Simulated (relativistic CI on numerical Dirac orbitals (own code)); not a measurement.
```
atom Ag  Z=47  charge=3  electrons=44
nucleus A=107  rms_radius_fm=4.5454
hamiltonian dirac-coulomb  breit=on  qed=on  c_scale=1
orbitals kli  potential=per-configuration
slater_scale 0.7
correlation none
mixing on
configurations
  [Kr] 4d8
  [Ne] 3s2 3p5 3d10 4s2 4p6 4d9
end
absorption M2,3 T=80 lorentz=2 gauss=0.4
crystal_field D3d 10Dq=36400 Dsigma=-510 Dtau=180
```

Multiplet model: relativistic Dirac–Coulomb–Breit theory, one configuration a step, Slater integrals scaled by 0.7, 80 K, Voigt broadening (Lorentzian 2 eV, Gaussian 0.4 eV full widths), computed with a radial Dirac CI code. Dichroism is for the ground state at zero temperature, magnetised by an exchange field of 10 meV on Sz.

The M₂,₃ X-ray absorption spectrum that results, with the strongest transitions as sticks:

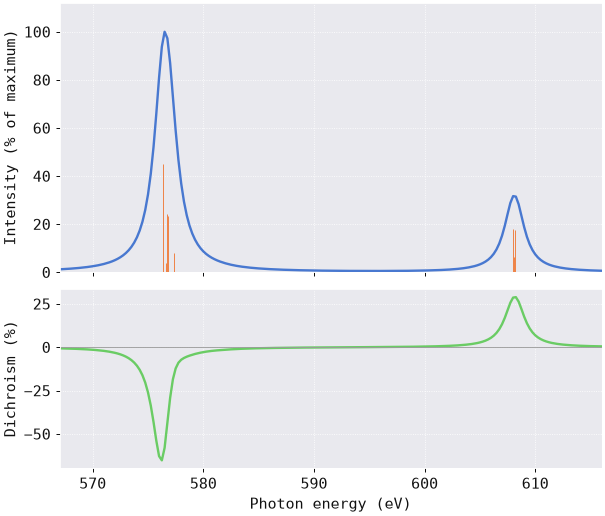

The main maxima lie at 576.5 eV (100) and 608.1 eV (32), heights in % of the largest; the centroid is at 584.0 eV. The lower edge holds 0.77 of the intensity (branching ratio, edges parted at 595 eV), and the core spin-orbit splitting of the orbitals is 31.5 eV. The ground state has S = 1.00. The circular dichroism (Δm = −1 less Δm = +1) is largest at 576.2 eV, −65 % of the isotropic maximum; its integrals over the lower and upper edge are −0.134 and 0.072 of the sum over the three polarisations. The magnetised ground state has ⟨Lz⟩ = −0.19 and ⟨Sz⟩ = −1.00.

Caveat: free-ion energies, so absolute edge positions are off by a few eV from solids.
